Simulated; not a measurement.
## KBe$_{16}$: geometry relaxation (part 1 of 2)

The run: geometry relaxation of KBe$_{16}$ (slab, 17 atoms in the cell). Method and program: DFT PBEsol, scalar-relativistic, plane waves, PAW, no spin polarisation.

The input holds or restrains some coordinates. It belongs to a series of runs on one base structure; here: end point A relaxed.

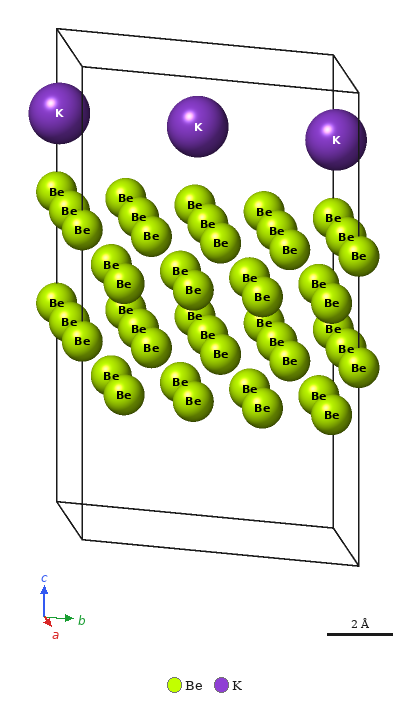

Fig. 1: The starting structure (spheres-only view of the 1 × 2 repeat of the cell, with the vacuum cut short, seen slightly off an axis). An atom can appear more than once, as a periodic image.

### The input
```yaml
crystal:
  lattice:
    - [4.58, 0.0, 0.0]
    - [2.29, 3.966396, 0.0]
    - [0.0, 0.0, 17.382645]
  atoms:
    - { symbol: Be, position: [-0.1666667, 0.3333333, 0.0575286] }
    - { symbol: Be, position: [0.3333333, 0.3333333, 0.0575286] }
    - { symbol: Be, position: [-0.1666667, 0.8333333, 0.0575286] }
    - { symbol: Be, position: [0.3333333, 0.8333333, 0.0575286] }
    - { symbol: Be, position: [0.0, 0.0, 0.1607474] }
    - { symbol: Be, position: [0.5, 0.0, 0.1607474] }
    - { symbol: Be, position: [0.0, 0.5, 0.1607474] }
    - { symbol: Be, position: [0.5, 0.5, 0.1607474] }
    - { symbol: Be, position: [-0.1666667, 0.3333333, 0.2639662] }
    - { symbol: Be, position: [0.3333333, 0.3333333, 0.2639662] }
    - { symbol: Be, position: [-0.1666667, 0.8333333, 0.2639662] }
    - { symbol: Be, position: [0.3333333, 0.8333333, 0.2639662] }
    - { symbol: Be, position: [0.0, 0.0, 0.3671849] }
    - { symbol: Be, position: [0.5, 0.0, 0.3671849] }
    - { symbol: Be, position: [0.0, 0.5, 0.3671849] }
    - { symbol: Be, position: [0.5, 0.5, 0.3671849] }
    - { symbol: K, position: [0.291675, -0.0341597, 0.5322921] }
basis:
  ecutwfc: 420.0
kpoints:
  mp_grid: { grid: [5, 5, 1] }
hamiltonian:
  xc: pbesol
scf:
  occupations: { method: fermi_dirac, width: 0.15 }
  lower_state_search: "off"
relax:
  f_tol: 0.03
  max_steps: 60
  adjacent_minimum: "off"
  constraints: [{ sites: [0, 1, 2, 3] }]
output:
  write_density: true
  write_potential: true
  elf: true
  volumetric_format: npy
```

Hardware: 1 thread of Intel Xeon @ 2.50GHz (Skylake/Cascade Lake), 16 GiB of memory available, shared host.

Command:
```bash
dft run input.yaml --threads 1 --pin off --max-ram 3072MiB --backend cpu --events-out ev --progress --plain --runs-dir out
```

### What the program printed
```
band count auto-derived: 39 (N_el = 41.0; filled up to band 21; 38 by the electrons, moments and atoms)
Engine: dft, x86_64-unknown-linux-gnu
Pseudopotentials: kind: paw
Pseudopotential: Be, paw, valence charge 2, recommended cutoff 420 eV (normal), Be.paw
Pseudopotential: K, paw, valence charge 9, recommended cutoff 420 eV (normal), K.paw
Functional definition: PBEsol
  exchange = pbesol_x
  correlation = pbesol_c
Crystal: 17 atoms, lattice volume = 315.775 Å³
Basis set: ecut = 420 eV, 6197 PW (Γ), exchange–correlation on 64×64×240 points (8 copies of the dense FFT grid, shifted against one another)
Bands: 39, of which v1, the nominal top of the filled ones, is band 21 counted from 1 (20 counted from 0)
Symmetry: 1 space group operations
Space group: P1 (ITA 1), of the structure as read, at distance tolerance 6.8e-5 Å
k-points: 13 of 25 (time reversal used)
Non-local potential: Be, projectors of the file, l = 0: 2, l = 1: 2, l = 2: 1
Non-local potential: K, projectors of the file, l = 0: 3, l = 1: 2, l = 2: 2
PAW form: soft (Blöchl's): semilocal exchange-correlation on the pseudo side does not see the compensation charge
PAW frozen core: Be, regenerated for the run's functional, and the local potential with it (the file was generated under x = pbe(κ = 0.804, μ = 0.2195149727645171), c = pbe(β = 0.06672455060314922))
PAW frozen core: K, regenerated for the run's functional, and the local potential with it (the file was generated under x = pbe(κ = 0.804, μ = 0.2195149727645171), c = pbe(β = 0.06672455060314922))
PAW one-centre angular grid: Be, 110 points (default); XC on 64 Gauss nodes
PAW one-centre angular grid: K, 110 points (default); XC on 64 Gauss nodes
Initial density: superposition of atomic densities (neutral atoms: chi_scale 0, normalization atom), corrected by the library's trained network
Initial wavefunctions: pseudopotential atomic-orbital guess
Functional: x = pbesol(κ = 0.804, μ = 0.12345679012345678), c = pbesol(β = 0.046)
SCF iter   1: F=—  HF=-2958.484125 eV  |F-HF|=—  |Δ(HF+E_count)|=         —  Δρ=6.02e-3  dr2=4.47e0  ethr=1.77e-3  ⟨swp⟩=12.0  Hψ=4180  notcnv=0  defer=4
preconditioner: auto → LDOS  [metal: Δε(μ)=0.202 eV  Ē_g=9.325 eV  σ=0.150 eV  W_gap=0.32  n_scr=52 (ndim 8)  ℏωp=13.0 eV  f_vac=0.303  D(μ)=4.09/eV (n_scr^D=8)  β→1.0]
SCF iter   2: F=—  HF=-2958.358815 eV  |F-HF|=—  |Δ(HF+E_count)|=   1.25e-1  Δρ=5.10e-3  dr2=2.23e0  ethr=1.77e-3  ⟨swp⟩=3.2  Hψ=1101  notcnv=0  defer=27
SCF iter   3: F=—  HF=-2958.181354 eV  |F-HF|=—  |Δ(HF+E_count)|=   1.77e-1  Δρ=1.21e-3  dr2=7.58e-2  ethr=1.77e-3  ⟨swp⟩=2.5  Hψ=1171  notcnv=0  defer=23
SCF iter   4: F=—  HF=-2958.177895 eV  |F-HF|=—  |Δ(HF+E_count)|=   3.46e-3  Δρ=6.21e-4  dr2=1.22e-2  ethr=1.85e-4  ⟨swp⟩=2.1  Hψ=703  notcnv=0  defer=19
SCF iter   5: F=—  HF=-2958.176863 eV  |F-HF|=—  |Δ(HF+E_count)|=   1.03e-3  Δρ=1.37e-4  dr2=6.55e-4  ethr=2.98e-5  ⟨swp⟩=1.5  Hψ=527  notcnv=0  defer=19
SCF iter   6: F=—  HF=-2958.176825 eV  |F-HF|=—  |Δ(HF+E_count)|=   3.81e-5  Δρ=3.28e-5  dr2=3.00e-5  ethr=1.60e-6  ⟨swp⟩=1.9  Hψ=622  notcnv=0  defer=19
SCF iter   7: F=-2958.176823 eV  HF=-2958.176823 eV  |F-HF|=1.82e-7  |Δ(HF+E_count)|=   1.92e-6  Δρ=8.64e-6  dr2=7.21e-7  ethr=5.49e-8  ⟨swp⟩=11.7  Hψ=3448  notcnv=0
SCF 1 converged in 7 iterations: F = -2958.176823 eV  dr2 = 7.21e-7
  greatest PAW one-centre occupation: 0.987 electrons in one spin orbital (limit 2), on the K atom at site 16 (counted from 0), in its partial waves of l = 0
relax step   1: F+E_penalty+E_count = -2958.17682312 eV  Δ(F+E_penalty+E_count) = +0.000e0 eV  max|allowed force component| = 3.084e-1 eV/Å  Δτ_max = 0.0000 Å  (7 SCF iters, dr2 threshold 2.25e-5 eV, accepted)
Initial density: handed on by an earlier stage of this run
Initial wavefunctions: those handed on with the density
iter 1 solved again at ethr=4.11e-4 eV; its pass at ethr=3.10e-3 eV (dr2=1.68e-1 eV) is discarded
SCF iter   1: F=—  HF=-2958.224850 eV  |F-HF|=—  |Δ(HF+E_count)|=         —  Δρ=1.98e-3  dr2=1.85e-1  ethr=4.11e-4  ⟨swp⟩=1.8  Hψ=2245  notcnv=0  defer=19
eigensolver tolerance schedule calibrated: the retry pair's looser diagonalisation under-reported the residual by θ = 0.09 (0.10/decade); ethr = c·dr2/N_el runs at the constant in force after the calibration composes with the one it found (an armed cap, an earlier calibration), c = 9.5e-2
preconditioner: auto → LDOS  [metal: Δε(μ)=0.002 eV  Ē_g=9.220 eV  σ=0.150 eV  W_gap=0.00  n_scr=52 (ndim 8)  ℏωp=13.0 eV  f_vac=0.302  D(μ)=4.82/eV (n_scr^D=26)  β→1.0]
SCF iter   2: F=—  HF=-2958.211427 eV  |F-HF|=—  |Δ(HF+E_count)|=   1.34e-2  Δρ=8.88e-4  dr2=1.01e-2  ethr=4.11e-4  ⟨swp⟩=2.0  Hψ=639  notcnv=0  defer=19
SCF iter   3: F=—  HF=-2958.209882 eV  |F-HF|=—  |Δ(HF+E_count)|=   1.54e-3  Δρ=2.92e-4  dr2=9.49e-4  ethr=2.36e-5  ⟨swp⟩=2.1  Hψ=815  notcnv=0  defer=19
SCF iter   4: F=—  HF=-2958.209694 eV  |F-HF|=—  |Δ(HF+E_count)|=   1.88e-4  Δρ=5.04e-5  dr2=7.39e-5  ethr=2.21e-6  ⟨swp⟩=2.4  Hψ=753  notcnv=0  defer=19
SCF iter   5: F=—  HF=-2958.209693 eV  |F-HF|=—  |Δ(HF+E_count)|=   1.07e-6  Δρ=2.59e-5  dr2=1.79e-5  ethr=1.38e-8  ⟨swp⟩=12.0  Hψ=3602  notcnv=0
SCF iter   6: F=-2958.209690 eV  HF=-2958.209693 eV  |F-HF|=2.57e-6  |Δ(HF+E_count)|=   4.54e-7  Δρ=1.50e-5  dr2=3.85e-6  ethr=1.38e-8  ⟨swp⟩=11.0  Hψ=3243  notcnv=0
SCF 2 converged in 6 iterations: F = -2958.209690 eV  dr2 = 3.85e-6
relax step   2: F+E_penalty+E_count = -2958.20969009 eV  Δ(F+E_penalty+E_count) = -3.287e-2 eV  max|allowed force component| = 1.266e-1 eV/Å  Δτ_max = 0.0815 Å  (6 SCF iters, dr2 threshold 5.95e-6 eV, accepted)
iter 1 solved again at ethr=2.92e-4 eV; its pass at ethr=3.10e-3 eV (dr2=1.20e-1 eV) is discarded
SCF iter   1: F=—  HF=-2958.230348 eV  |F-HF|=—  |Δ(HF+E_count)|=         —  Δρ=1.77e-3  dr2=1.54e-1  ethr=2.92e-4  ⟨swp⟩=2.0  Hψ=2219  notcnv=0  defer=21
eigensolver tolerance schedule calibrated: the retry pair's looser diagonalisation under-reported the residual by θ = 0.22 (0.22/decade); ethr = c·dr2/N_el runs at the constant in force after the calibration composes with the one it found (an armed cap, an earlier calibration), c = 2.1e-2
preconditioner: auto → LDOS  [metal: Δε(μ)=0.031 eV  Ē_g=9.209 eV  σ=0.150 eV  W_gap=0.05  n_scr=52 (ndim 8)  ℏωp=13.0 eV  f_vac=0.302  D(μ)=4.67/eV (n_scr^D=26)  β→1.0]
SCF iter   2: F=—  HF=-2958.220132 eV  |F-HF|=—  |Δ(HF+E_count)|=   1.02e-2  Δρ=8.39e-4  dr2=8.99e-3  ethr=8.04e-5  ⟨swp⟩=2.8  Hψ=806  notcnv=0  defer=21
SCF iter   3: F=—  HF=-2958.218801 eV  |F-HF|=—  |Δ(HF+E_count)|=   1.33e-3  Δρ=3.13e-4  dr2=1.02e-3  ethr=4.70e-6  ⟨swp⟩=2.0  Hψ=746  notcnv=0  defer=21
SCF iter   4: F=—  HF=-2958.218584 eV  |F-HF|=—  |Δ(HF+E_count)|=   2.17e-4  Δρ=4.83e-5  dr2=6.08e-5  ethr=5.35e-7  ⟨swp⟩=2.1  Hψ=777  notcnv=0  defer=21
SCF iter   5: F=—  HF=-2958.218545 eV  |F-HF|=—  |Δ(HF+E_count)|=   3.84e-5  Δρ=2.09e-5  dr2=1.95e-5  ethr=3.18e-8  ⟨swp⟩=2.5  Hψ=795  notcnv=0  defer=21
SCF iter   6: F=—  HF=-2958.218545 eV  |F-HF|=—  |Δ(HF+E_count)|=   5.02e-8  Δρ=9.16e-6  dr2=2.07e-6  ethr=1.02e-8  ⟨swp⟩=2.3  Hψ=748  notcnv=0  defer=21
SCF iter   7: F=-2958.218545 eV  HF=-2958.218545 eV  |F-HF|=4.52e-8  |Δ(HF+E_count)|=   3.62e-8  Δρ=2.74e-6  dr2=1.01e-7  ethr=5.24e-10  ⟨swp⟩=10.1  Hψ=3095  notcnv=0
SCF 3 converged in 7 iterations: F = -2958.218545 eV  dr2 = 1.01e-7
relax step   3: F+E_penalty+E_count = -2958.21854535 eV  Δ(F+E_penalty+E_count) = -8.855e-3 eV  max|allowed force component| = 8.004e-3 eV/Å  Δτ_max = 0.0693 Å  (7 SCF iters, dr2 threshold 1.00e-6 eV, accepted)
iter 1 solved again at ethr=3.01e-10 eV; its pass at ethr=3.10e-3 eV (dr2=1.23e-7 eV) is discarded
SCF iter   1: F=—  HF=-2958.218585 eV  |F-HF|=—  |Δ(HF+E_count)|=         —  Δρ=2.99e-6  dr2=1.23e-7  ethr=3.01e-10  ⟨swp⟩=2.3  Hψ=1438  notcnv=0  defer=21
preconditioner: auto → LDOS  [metal: Δε(μ)=0.093 eV  Ē_g=9.224 eV  σ=0.150 eV  W_gap=0.15  n_scr=52 (ndim 8)  ℏωp=13.0 eV  f_vac=0.304  D(μ)=4.79/eV (n_scr^D=26)  β→1.0]
SCF iter   2: F=-2958.218545 eV  HF=-2958.218545 eV  |F-HF|=6.18e-9  |Δ(HF+E_count)|=   3.94e-5  Δρ=1.90e-6  dr2=4.76e-8  ethr=2.44e-10  ⟨swp⟩=9.0  Hψ=3386  notcnv=0
SCF 4 converged in 2 iterations: F = -2958.218545 eV  dr2 = 4.76e-8
relax step   4: F+E_penalty+E_count = -2958.21854537 eV  Δ(F+E_penalty+E_count) = -1.934e-8 eV  max|allowed force component| = 7.998e-3 eV/Å  Δτ_max = 0.0000 Å  (2 SCF iters, accepted)
```

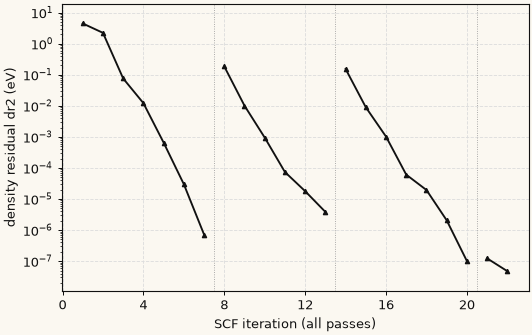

Fig. 2: Convergence of the self-consistent field: density residual dr2 against the SCF iteration. The dotted lines part the SCF passes of the relaxation: geometry steps, rejected trials and re-solves on a re-selected basis. The passes take 7, 6, 7 and 2 iterations.

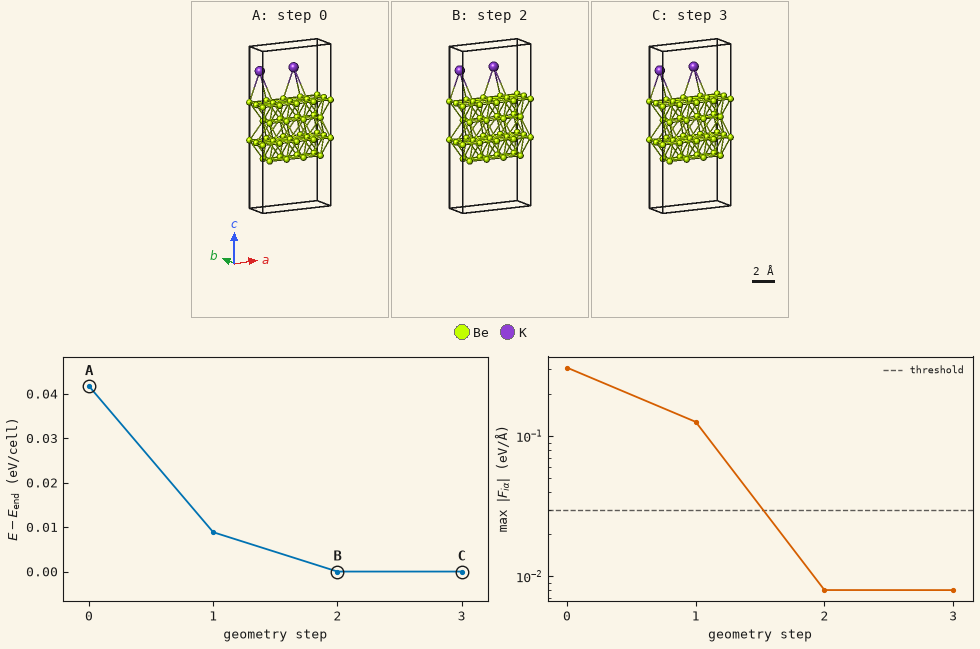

Fig. 3: Frames of the restrained relaxation (ball-and-stick view of the 2 × 1 repeat of the cell, with the vacuum cut short, seen slightly off an axis) above the curves, on which the letters mark them (the first geometry is step 0 here and step 1 in the log).

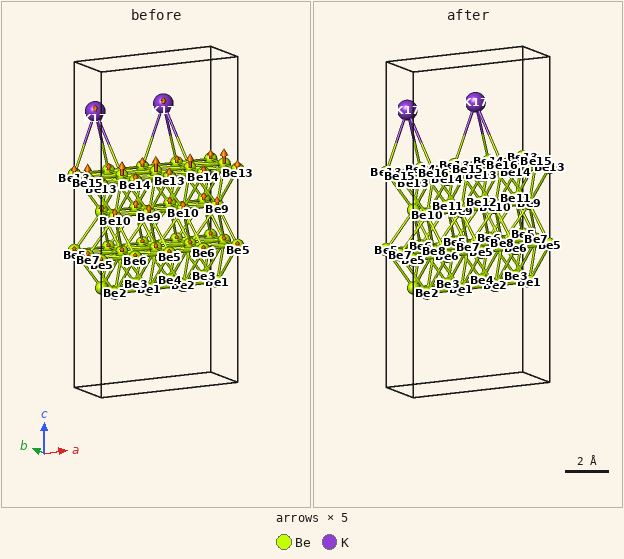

Fig. 4: Before (left) and after (right) the restrained relaxation, at one scale (ball-and-stick view of the 2 × 1 repeat of the cell, with the vacuum cut short, seen slightly off an axis). The orange arrows give the displacements, magnified 5 times. The energy falls by 41.7 meV per cell of the calculation in 3 geometry steps. The largest force component goes from 0.31 to 0.008 eV/Å. Be15 moves most: 0.15 Å. By element the largest moves are Be 0.15 Å, K 0.06 Å. The lattice vectors keep their values. Distances before and after: Be16–K17 3.415 → 3.356 Å, Be11–Be15 2.229 → 2.286 Å, Be10–Be15 2.229 → 2.285 Å, Be10–Be16 2.229 → 2.273 Å. (Atoms are counted from 1 in the order of the input.)

```
NSCF: frozen V_eff on 13 k-points
the band table was solved once a step of the walk had ended and its energy, with any forces and stress, was formed, with the checks that follow a solve (3193 applications of the Hamiltonian). They found nothing against the state; the energy, forces and stress were not computed again (output.eigenvalues in the input reference)
WARN: The output density's exchange-correlation potential varies sharply where the density is thin. Do not read a vacuum level from v_tot or v_xc, or from such a field of the output density. On a cell that repeats whose density bears no net charge and no dipole along the vacuum's axis use v_es (v_loc + v_h of the components); under efield.dipole_correction with no amplitude use v_es + v_field, which holds any external_charges[].barrier, or the levels of the report's work_function block, which leave it out; under a non-zero efield.amplitude the vacuum is tilted and has no level; on a cell that repeats and bears such a dipole with no correction it is tilted too, and efield.dipole_correction with no amplitude gives each side of its ramp a level where efield: is served; in a cell that repeats whose density bears a net charge (total_charge, or a fill off its count) it is curved and has none; of a slab under crystal.periodic whose density bears no net charge use v_es, which has a level on each side, short of where the two are joined; of another it falls or rises all the way out and has none; of a slab beside external_charges read slab_vacuum_level instead, which it has where they leave it neutral. The grid or the basis barely resolves most such structure, and the values can differ between equally converged runs; as a rule a tighter scf.convergence.dr2_threshold does not remove it. Where the density itself ripples (under the LDA too) a higher basis.ecutwfc lessens it. The files hold the spikes' plane waves up to the density's cutoff. Files: v_tot_of_output_density and the like, and their columns of v_z.tsv (output.write_potential); v_xc_of_output_density and the like, and their columns of v_comp_z.tsv (output.write_potential_components). Measured: with its Gaussian average of σ = 0.25 Å subtracted twice, the exchange-correlation potential is over 0.1 eV at 10132 of the grid points where the equally averaged density (valence and model cores) is under 1e-3 e/Å³, and 0.860 eV at the most among them, at an averaged density of 1.0e-4 e/Å³. The input density's (outcome.potential() and, of a run that writes arrays, v_tot and v_xc) is over 0.1 eV, so measured, at 9139 points of its own thin density, 0.831 eV at the most. See output.write_potential in the manual, Limitations
SCF converged after 2 iterations
Free energy (F): -2958.218545 eV
Harris-Foulkes:  -2958.218545 eV  (|F-HF|=6.18e-9)
```

Timing: the PBEsol relaxation behind this (17 atoms in its input) took 55 s on one thread of Intel Xeon Platinum 8259CL (Skylake/Cascade Lake). The machine was shared with other jobs. The program was a development build.
